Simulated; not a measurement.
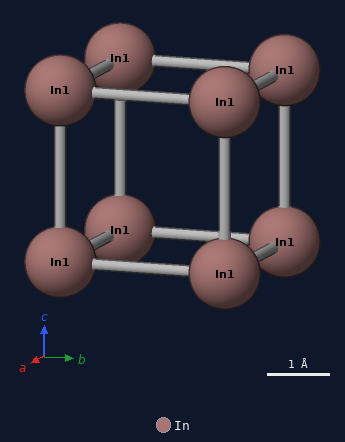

Fig. 1: The structure (ball-and-stick view of the cell of the calculation, seen slightly off an axis; atoms are numbered from 1 in the order of the input). Near neighbours in the crystal (not all of them lie inside the picture): In has 6 In at 2.84 Å.

Run report: In, single-point calculation

In (Pm-3m, 1 atom in the cell), computed with DFT, PBE, PAW with the program's default frozen-core files, scalar-relativistic, no spin polarisation.

Its volume is 0.78 times that of the source entry. It belongs to a series of runs on one base structure; here: volume scaled by 0.78, PAW files, ecut 600. Figures and captions count atoms from 1; the log counts them from 0 in places.

## Log
```
Engine: dft, aarch64-unknown-linux-gnu
Pseudopotentials: kind: paw
Pseudopotential: In, paw, valence charge 13, recommended cutoff 420 eV (normal), In.paw
Functional definition: PBE
  parameter kappa = 0.804
  parameter beta = 0.06672455060314922
  exchange = pbe_x(kappa = kappa, mu = beta*pi^2/3)
  correlation = pbe_c(beta = beta)
Crystal: 1 atoms, lattice volume = 22.980 Å³
Basis set: ecut = 600 eV, 751 PW (Γ), exchange–correlation on 48×48×48 points (8 copies of the dense FFT grid, shifted against one another)
Bands: 11, of which v1, the nominal top of the filled ones, is band 7 counted from 1 (6 counted from 0)
Symmetry: 48 space group operations
Space group: Pm-3m (ITA 221), of the structure as read, at distance tolerance 2.8e-5 Å
k-points: 84 of 1728
Non-local potential: In, projectors of the file, l = 0: 2, l = 1: 2, l = 2: 2, l = 3: 2
PAW form: soft (Blöchl's): semilocal exchange-correlation on the pseudo side does not see the compensation charge
PAW one-centre angular grid: In, 590 points (default); XC on 64 Gauss nodes
Initial density: superposition of atomic densities (neutral atoms: chi_scale 0, normalization atom), corrected by the library's trained network
Initial wavefunctions: pseudopotential atomic-orbital guess
Functional: x = pbe(κ = 0.804, μ = 0.2195149727645171), c = pbe(β = 0.06672455060314922)
SCF iter   1: F=—  HF=-5597.514721 eV  |F-HF|=—  |Δ(HF+E_count)|=         —  Δρ=1.16e-3  dr2=1.79e-4  ethr=1.77e-3  ⟨swp⟩=5.9  Hψ=5810  notcnv=0
preconditioner: auto → none  [metal: Δε(μ)=0.079 eV  Ē_g=21.027 eV  σ=0.050 eV  W_gap=0.38  n_scr=6 (ndim 8)  ℏωp=27.9 eV  f_vac=0.000  D(μ)=0.47/eV (n_scr^D=0)  sad-step TF]
SCF iter   2: F=—  HF=-5597.514412 eV  |F-HF|=—  |Δ(HF+E_count)|=   3.08e-4  Δρ=4.84e-4  dr2=3.72e-5  ethr=1.38e-6  ⟨swp⟩=2.0  Hψ=2057  notcnv=0
SCF iter   3: F=—  HF=-5597.514443 eV  |F-HF|=—  |Δ(HF+E_count)|=   3.02e-5  Δρ=2.41e-4  dr2=7.88e-6  ethr=2.86e-7  ⟨swp⟩=3.0  Hψ=1441  notcnv=0
SCF iter   4: F=—  HF=-5597.514454 eV  |F-HF|=—  |Δ(HF+E_count)|=   1.18e-5  Δρ=6.59e-5  dr2=6.56e-7  ethr=6.07e-8  ⟨swp⟩=1.9  Hψ=1019  notcnv=0
iter 5 did not close the SCF: its close was put off for the readings that it lacked (scf_convergence_deferred on its scf_iter line)
SCF iter   5: F=-5597.514454 eV  HF=-5597.514454 eV  |F-HF|=4.86e-8  |Δ(HF+E_count)|=   2.86e-7  Δρ=1.84e-5  dr2=4.16e-8  ethr=5.05e-9  ⟨swp⟩=2.0  Hψ=1308  notcnv=0
SCF iter   6: F=-5597.514454 eV  HF=-5597.514454 eV  |F-HF|=9.09e-12  |Δ(HF+E_count)|=   2.55e-8  Δρ=5.13e-7  dr2=1.43e-11  ethr=3.20e-10  ⟨swp⟩=3.7  Hψ=3615  notcnv=0
SCF 1 converged in 6 iterations: F = -5597.514454 eV  dr2 = 1.43e-11
  greatest PAW one-centre occupation: 0.981 electrons in one spin orbital (limit 2), on the In atom at site 0 (counted from 0), in its partial waves of l = 2
```

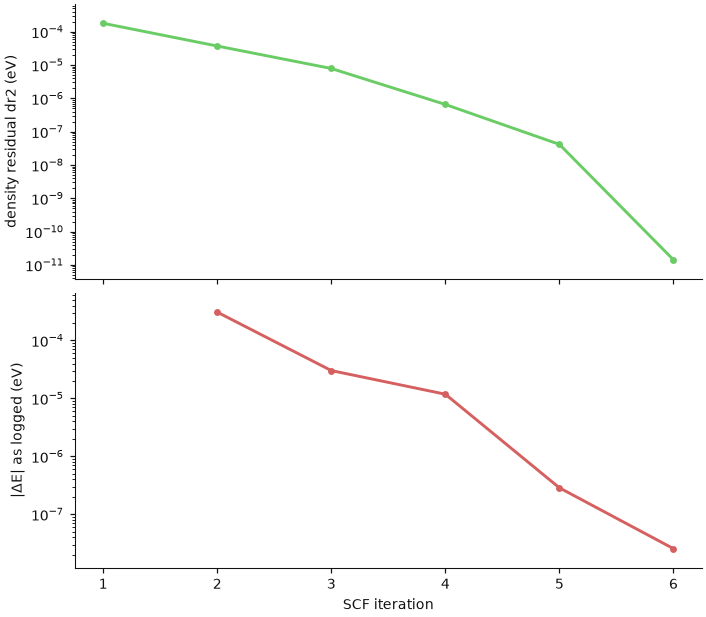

Fig. 2: Convergence of the self-consistent field: density residual dr2 and size of the energy change against the SCF iteration. The residual falls at every step.

```
SCF converged after 6 iterations
Free energy (F): -5597.514454 eV
Harris-Foulkes:  -5597.514454 eV  (|F-HF|=9.09e-12)
Internal energy: -5597.510756 eV  (E = F + TS)
E sigma→0 (E₀):  -5597.512605 eV
Entropy (-TS):   -0.003698 eV (-3.698 meV/atom)
Fermi energy:    11.927226 eV
--- Per-component energies (eV) ---
  E_band       = -3.900299
  E_kinetic    = 244.658805
  E_local      = -1034.958322  (includes V_loc(G=0)·N_el)
  E_nonlocal   = 365.914855
  E_hartree    = 411.070246
  E_xc         = -217.158257
  E_vxc        = -101.658155  (∫ρ·V_xc dr)
  E_paw        = -4152.726101  (= ΣΔE_a)
  E_vpaw       = -299.997979  (= ΣTr[D̂ρ^β])
  E_aug_tail   = 0.000004  (compensation charges beyond the density's cutoff)
  E_ewald      = -1214.311986
  E_smearing   = -0.003698  (= −TS)
  E_closure    = 0.000000  (closes the sum)
  Σ components = -5597.514454   (vs F -5597.514454, Δ=0.00e0)
--- Forces (eV/Å), atoms counted from 1 ---
  atom   1  In     0.00000000     0.00000000     0.00000000
  max |Σ_I F_I| component: 1.23e-32 eV/Å
--- Stress (GPa, compression-positive) ---
       15.253172       0.000000       0.000000
        0.000000      15.253172      -0.000000
        0.000000       0.000000      15.253172
  P = ⅓ Tr σ = 15.2532 GPa (152.532 kbar)
--- Band table (eV; the first three rows and the last of 84) ---
  k-point 0: bands = ["-3.5210", "-3.5210", "-2.3183", "-2.3183", "-2.3183", "1.5190", "20.3669", "20.3669", "20.3669", "23.9485", "23.9485"]
  k-point 1: bands = ["-3.5153", "-3.4679", "-2.3418", "-2.3418", "-2.3163", "1.6589", "18.7486", "20.5383", "20.5383", "23.9999", "24.7450"]
  k-point 2: bands = ["-3.4996", "-3.3248", "-2.4054", "-2.4054", "-2.3109", "2.0857", "16.1661", "21.0388", "21.0388", "24.1543", "25.1062"]
  k-point 83: bands = ["-3.1135", "-3.1135", "-3.1135", "-1.9661", "-1.9661", "14.4714", "14.4714", "14.4714", "17.3312", "19.4058", "19.9071"]
```

The run was set up as follows.

## The input
```yaml
crystal:
  lattice:
    - [2.8430408464, 0.0, 0.0]
    - [0.0, 2.8430408464, 0.0]
    - [0.0, 0.0, 2.8430408464]
  atoms:
    - { symbol: In, position: [0.0, 0.0, 0.0] }
kpoints:
  mp_grid: { grid: [12, 12, 12] }
scf:
  occupations: { method: fermi_dirac, width: 0.05 }
hamiltonian:
  xc: pbe
  pseudopotentials: { kind: paw }
output:
  forces: true
  stress: true
  eigenvalues: true
basis:
  ecutwfc: 600
```

Command:
```bash
dft run input.yaml --threads 1 --pin off --max-ram 2048MiB --backend cpu --events-out ev --progress --plain --runs-dir out
```

## Results in brief

```tsv
quantity	value
outcome	converged
space group (tolerance 0.01 Å)	Pm-3m (221)
electrons treated	13
free energy	−5597.5145 eV
Fermi energy	11.927 eV
pressure	15.25 GPa
largest force (length of the vector)	under 0.001 eV/Å
hardware	1 thread of Arm Neoverse V2, 112 GiB of memory available, shared host
wall time	1.7 s
peak memory	0.3 GiB
```

## Remarks

The cell is under a pressure of 15.3 GPa at this level, so it is not at its equilibrium volume.
